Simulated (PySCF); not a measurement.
```xyz
20

C     3.8905    1.1612   -0.7297
C     3.2910    0.2260   -0.2671
P     2.5252   -1.2352    0.3743
C     1.0404   -0.5986    0.6696
C    -0.1810   -0.2107    0.8933
C    -0.6091    0.3749    2.2095
C    -1.2385   -0.2511   -0.1963
C    -0.9955    0.8971   -1.1782
C    -1.2317   -1.5898   -0.9305
H     4.3835    2.0018   -1.1238
H     0.2185    0.4024    2.9140
H    -1.4161   -0.2231    2.6334
H    -0.9813    1.3885    2.0612
H    -2.2164   -0.1101    0.2765
H    -0.0360    0.7652   -1.6743
H    -0.9836    1.8543   -0.6610
H    -1.7786    0.9221   -1.9330
H    -2.0147   -1.6097   -1.6855
H    -0.2728   -1.7454   -1.4209
H    -1.3987   -2.4093   -0.2347
```

Geometry: GFN2-xTB.

Computed with PySCF 2.14.0, PBE0/pcSseg-1, SCF density, gas phase, non-relativistic.

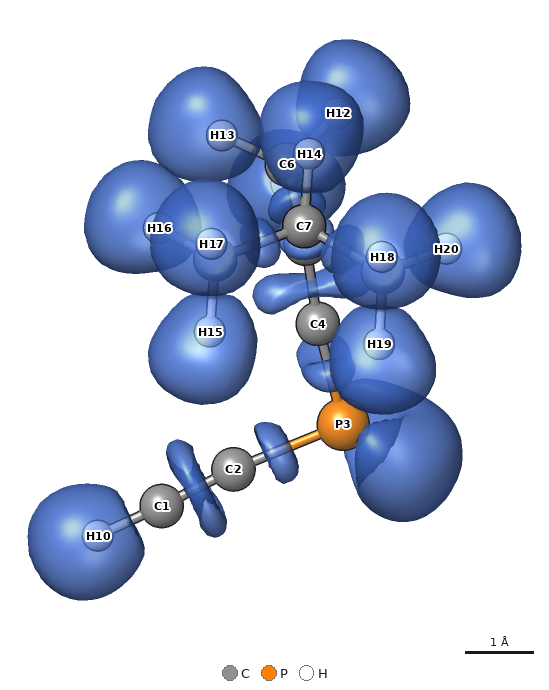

C₈H₁₁P (SMILES C#CP=C=C(C)C(C)C). Isosurface of the electron localisation function at 0.85 (blue), seen at an oblique angle. Only the valence region is drawn (cores and ρ < 0.01 e/Å³ removed).

### What do the ELF domains correspond to?

The ELF exceeds this value in six regions between bonded C–C atoms (shared pairs), two regions between bonded C–P atoms (shared pairs), eleven regions around hydrogen nuclei and one lobe on P, pointing away from the bonds (lone pairs).

Values along some short contacts:
C–C (1.20 Å): the ELF peaks at about 0.85 between the atoms: a multiple bond. C–P (1.64 Å): the ELF peaks at about 0.90 between the atoms: a covalent bond.

The PBE0/pcSseg-1 NMR shielding run behind this (20 atoms in its input) took 87 s (wall time) on one thread of Arm Neoverse N1, with a peak memory of 1 GiB. The host was shared with other jobs, which can slow a run.
